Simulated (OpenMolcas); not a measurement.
V³⁺ complex: multiconfigurational calculation

- system: V³⁺ with 6 ligands (F and H2O; tetragonal octahedron, 1.95 Å), neutralised by 6 outer point charges of +0.17 e, whose field is part of the energies.
- method: state-averaged SS-CASPT2, IPEA shift 0.25, imaginary shift 0.1 hartree, closed shells 3s 3p of the metal and the valence shells of the ligands correlated, active space 2 electrons in the shell 3d, basis ANO-RCC-VTZP on the metal and ANO-RCC-VDZP on the ligands, DKH2 scalar Hamiltonian, spin-orbit coupling by RASSI with atomic mean-field integrals (OpenMolcas)

### The input
```
&GATEWAY
Coord
11

V 0.0 0.0 0.0
F 1.950000 0.000000 0.000000
F 0.000000 1.950000 0.000000
F -1.950000 0.000000 0.000000
F 0.000000 -1.950000 0.000000
O 0.000000 0.000000 2.000700
H 0.779741 0.000000 2.577678
H -0.779741 0.000000 2.577678
O 0.000000 0.000000 -2.000700
H 0.779741 0.000000 -2.577678
H -0.779741 0.000000 -2.577678
Basis=V.ANO-RCC-VTZP,F.ANO-RCC-VDZP,H.ANO-RCC-VDZP,O.ANO-RCC-VDZP
Group=XYZ
NoMove
AngMom=0.0 0.0 0.0
AMFI
RICD
XField
3 Angstrom 0
4.550000 0.000000 0.000000 0.166667
0.000000 4.550000 0.000000 0.166667
0.000000 0.000000 5.600700 0.166667
&SEWARD
&RASSCF
FileOrb=start.orb
Symmetry=1
Spin=3
nActEl=2 0 0
Inactive=18 21
Ras2=5 0
CIRoot=10 10 1
SDav=10
CIMx=300
Iter=150 100
PrWF=0.3
OrbListing=Nothing
MaxOrb=0
LevShft=1.0
>>> COPY $Project.JobIph JOB001
&RASSCF
FileOrb=start.orb
Symmetry=1
Spin=1
nActEl=2 0 0
Inactive=18 21
Ras2=5 0
CIRoot=15 15 1
SDav=15
CIMx=300
Iter=150 100
PrWF=0.3
OrbListing=Nothing
MaxOrb=0
LevShft=1.0
>>> COPY $Project.JobIph JOB002
&RASSI
NrOfJobIphs=2 10 15
1 2 3 4 5 6 7 8 9 10
1 2 3 4 5 6 7 8 9 10 11 12 13 14 15
IphNames
JOB001
JOB002
EJob
SpinOrbit
DIPRint=1.0
SOCoupling=1000.0
Subsets=2
Property=9
'ANGMOM' 1 'ANGMOM' 2 'ANGMOM' 3 'MLTPL  1' 1 'MLTPL  1' 2 'MLTPL  1' 3
'AMFI' 1 'AMFI' 2 'AMFI' 3
SOProperty=3
'ANGMOM' 1 'ANGMOM' 2 'ANGMOM' 3
>>> COPY JOB001 $Project.JobIph
&CASPT2
Multistate=10 1 2 3 4 5 6 7 8 9 10
NoMult
Frozen=5 6
IPEA=0.25
Imaginary=0.1
MaxIter=60
WThr=0.0 0.3 0.05
PrWF=0.5
NoMix
>>> COPY JOB002 $Project.JobIph
&CASPT2
Multistate=15 1 2 3 4 5 6 7 8 9 10 11 12 13 14 15
NoMult
Frozen=5 6
IPEA=0.25
Imaginary=0.1
MaxIter=60
WThr=0.0 0.3 0.05
PrWF=0.5
NoMix
```

The file start.orb holds starting orbitals from an earlier step. A driver script formed the levels outside the program, from RASSI's spin-orbit matrix and the CASPT2 energies (for multi-state variants, the effective Hamiltonian), averaged over the components of each term or state. The log and the time are those of the CASPT2 step.

Hardware: 1 thread of Arm Neoverse V2, 24 GiB of memory available, shared host.

Run as:
```bash
OMP_NUM_THREADS=1 MOLCAS_MEM=2457 MOLCAS_PROJECT=a pymolcas a.inp > a.log  # once for each step of the input, in one work folder
```

### Log (extracts)
```
--- CASPT2 ---
Orbital specifications:
      -----------------------

      Symmetry species                           1   2
                                                ag  au
      Frozen orbitals                            5   6
      Inactive orbitals                         13  15
      Active orbitals                            5   0
      Secondary orbitals                        59  60
      Deleted orbitals                           0   0
      Number of basis functions                 82  81
Type of calculation                        SS-CASPT2
      Fock operator                              state-specific
      IPEA shift                                 0.25
      Real shift                                 0.00
      Imaginary shift                            0.10
      The input orbitals will be transformed to quasi-canonical
Reference energy:       -1499.0731021347
      E2 (Non-variational):      -1.6888883999
      Shift correction:          -0.0012024983
      E2 (Variational):          -1.6900908982
      Total energy:           -1500.7631930329
      Residual norm:              0.0000006036
      Reference weight:           0.71249
      Contributions to the CASPT2 correlation energy
      Active & Virtual Only:         -0.0062867083
      One Inactive Excited:          -0.1328895935
      Two Inactive Excited:          -1.5497120981
Reference energy:       -1499.0628073786
      E2 (Non-variational):      -1.6875635003
      Shift correction:          -0.0011979038
      E2 (Variational):          -1.6887614041
      Total energy:           -1500.7515687827
      Residual norm:              0.0000007405
      Reference weight:           0.71286
      Contributions to the CASPT2 correlation energy
      Active & Virtual Only:         -0.0060711430
      One Inactive Excited:          -0.1331695883
      Two Inactive Excited:          -1.5483227689
::    CASPT2 Root  1     Total energy:  -1500.76319303
::    CASPT2 Root  2     Total energy:  -1500.75156878
::    CASPT2 Root  3     Total energy:  -1500.74396173
::    CASPT2 Root  4     Total energy:  -1500.69123044
::    CASPT2 Root  5     Total energy:  -1500.68923831
::    CASPT2 Root  6     Total energy:  -1500.68428676
::    CASPT2 Root  7     Total energy:  -1500.65397803
::    CASPT2 Root  8     Total energy:  -1500.64311323
::    CASPT2 Root  9     Total energy:  -1500.61175682
::    CASPT2 Root 10     Total energy:  -1500.61146962
--- CASPT2 ---
Orbital specifications:
      -----------------------

      Symmetry species                           1   2
                                                ag  au
      Frozen orbitals                            5   6
      Inactive orbitals                         13  15
      Active orbitals                            5   0
      Secondary orbitals                        59  60
      Deleted orbitals                           0   0
      Number of basis functions                 82  81
Type of calculation                        SS-CASPT2
      Fock operator                              state-specific
      IPEA shift                                 0.25
      Real shift                                 0.00
      Imaginary shift                            0.10
      The input orbitals will be transformed to quasi-canonical
Reference energy:       -1499.0112085371
      E2 (Non-variational):      -1.7038502832
      Shift correction:          -0.0012267398
      E2 (Variational):          -1.7050770230
      Total energy:           -1500.7162855601
      Residual norm:              0.0000002678
      Reference weight:           0.70992
      Contributions to the CASPT2 correlation energy
      Active & Virtual Only:         -0.0120634609
      One Inactive Excited:          -0.1352001664
      Two Inactive Excited:          -1.5565866559
Reference energy:       -1499.0106566302
      E2 (Non-variational):      -1.7045124396
      Shift correction:          -0.0012232722
      E2 (Variational):          -1.7057357118
      Total energy:           -1500.7163923420
      Residual norm:              0.0000003545
      Reference weight:           0.70990
      Contributions to the CASPT2 correlation energy
      Active & Virtual Only:         -0.0123174843
      One Inactive Excited:          -0.1354685069
      Two Inactive Excited:          -1.5567264485
::    CASPT2 Root  1     Total energy:  -1500.71628556
::    CASPT2 Root  2     Total energy:  -1500.71639234
::    CASPT2 Root  3     Total energy:  -1500.70291602
::    CASPT2 Root  4     Total energy:  -1500.69452097
::    CASPT2 Root  5     Total energy:  -1500.69387601
::    CASPT2 Root  6     Total energy:  -1500.64765898
::    CASPT2 Root  7     Total energy:  -1500.63851739
::    CASPT2 Root  8     Total energy:  -1500.64553384
::    CASPT2 Root  9     Total energy:  -1500.63254439
::    CASPT2 Root 10     Total energy:  -1500.61963378
::    CASPT2 Root 11     Total energy:  -1500.60876146
::    CASPT2 Root 12     Total energy:  -1500.58556438
::    CASPT2 Root 13     Total energy:  -1500.56650775
::    CASPT2 Root 14     Total energy:  -1500.55578424
::    CASPT2 Root 15     Total energy:  -1500.47360791
```

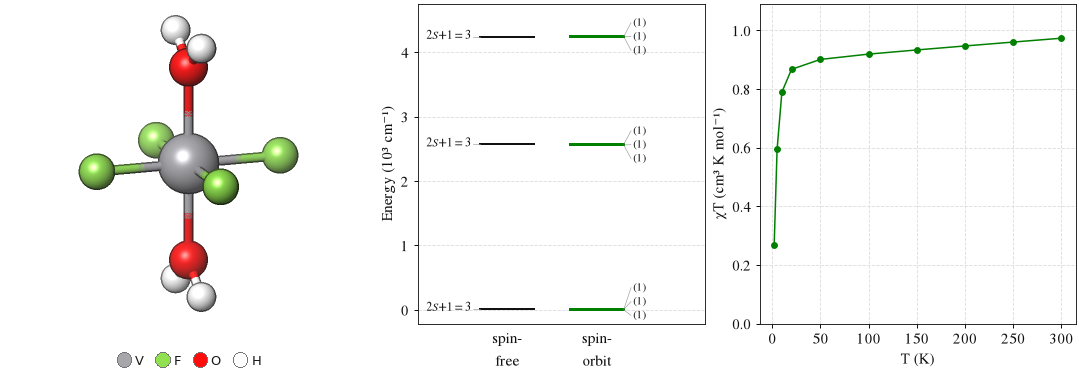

**Figure 1.** V³⁺ (3d²) with 6 ligands, F⁻ with axial H₂O, at 1.95 Å (arrangement: tetragonal octahedron, Ci), axial distortion 1.026, neutralised by outer point charges of +0.17 e, and its levels and susceptibility. Labels give the representation in O, Td, D4 or D3 as the site allows (double group for half-integer spin) where it could be assigned and, in brackets, the degeneracy; spin-free states, where drawn, share the zero of the spin-orbit levels. Powder susceptibility by Van Vleck's formula. The ground level is non-degenerate, 100 % from states of spin multiplicity 3. The next level lies at 7.5 cm⁻¹. χT is 0.269 cm³ K mol⁻¹ at 2 K and 0.974 at 300 K, an effective moment of 2.79 μB.

### Key numbers

- outcome: converged
- energy of the lowest spin-free term: −1500.76319 hartree
- energy of the lowest spin-orbit level: −1500.76328 hartree
- CASPT2 correlation energy: −1.6901 hartree
- largest spread among components of a term: 0.0 cm⁻¹
- lowest reference weight: 0.708
- wall time: 1.7 min
- peak memory: 0.2 GiB

### Remarks

Limits: distances are set from ionic radii, not optimised.
